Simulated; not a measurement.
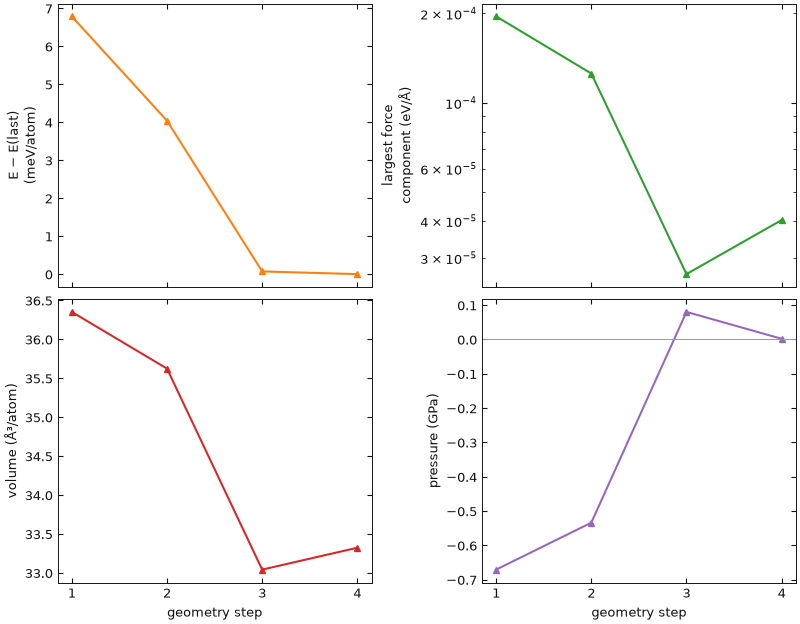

History of a geometry optimisation. Atoms and cell relax. A closing SCF on a freshly chosen basis isn't drawn.

```
crystal:
  lattice:
    - [3.7272025461, 0.0, 0.0]
    - [-1.8636012731, 3.22785209, 0.0]
    - [0.0, 0.0, 24.1719895454]
  atoms:
    - { symbol: Na, position: [0.0, 0.0, 0.0] }
    - { symbol: Na, position: [0.3333333333, 0.6666666667, 0.125] }
    - { symbol: Na, position: [0.6666666667, 0.3333333333, 0.25] }
    - { symbol: Na, position: [0.0, 0.0, 0.375] }
    - { symbol: Na, position: [0.6666666667, 0.3333333333, 0.5] }
    - { symbol: Na, position: [0.3333333333, 0.6666666667, 0.625] }
    - { symbol: Na, position: [0.6666666667, 0.3333333333, 0.75] }
    - { symbol: Na, position: [0.3333333333, 0.6666666667, 0.875] }
basis:
  ecutwfc: 420
kpoints:
  mp_grid: { grid: [12, 12, 2] }
hamiltonian:
  xc: lda
scf:
  occupations: { method: gaussian, width: 0.1 }
output:
  forces: true
  eigenvalues: true
  stress: true
relax:
  adjacent_minimum: "off"
  f_tol: 0.01
  max_steps: 45
  cell: { stress_tol: 0.05 }
```

Command:
```bash
dft run input.yaml --threads 1 --pin off --max-ram 2560MiB --backend cpu --events-out ev --progress --plain --runs-dir out
```

**How did the optimisation end?**

The optimisation met its thresholds at geometry 4, counting the start as the first. The energy fell by about 6.8 meV/atom from the first step to the last. The largest force component goes from about 2 × 10⁻⁴ eV/Å at the start to 4 × 10⁻⁵ eV/Å at the end.

**What happens to the cell?**

The volume shrinks from 36.4 to 33.3 Å³ per atom (−8 %), overshooting to 33.0 at step 3, as the pressure goes from −0.67 GPa to about 0 GPa. The start was expanded.

Cost: the calculation behind this (8 atoms in its input) took 59 s (wall time) on one thread of Intel Xeon Platinum 8559C (Emerald Rapids), with a peak memory of 0.67 GiB. The host was shared with other jobs. The program was a development build.
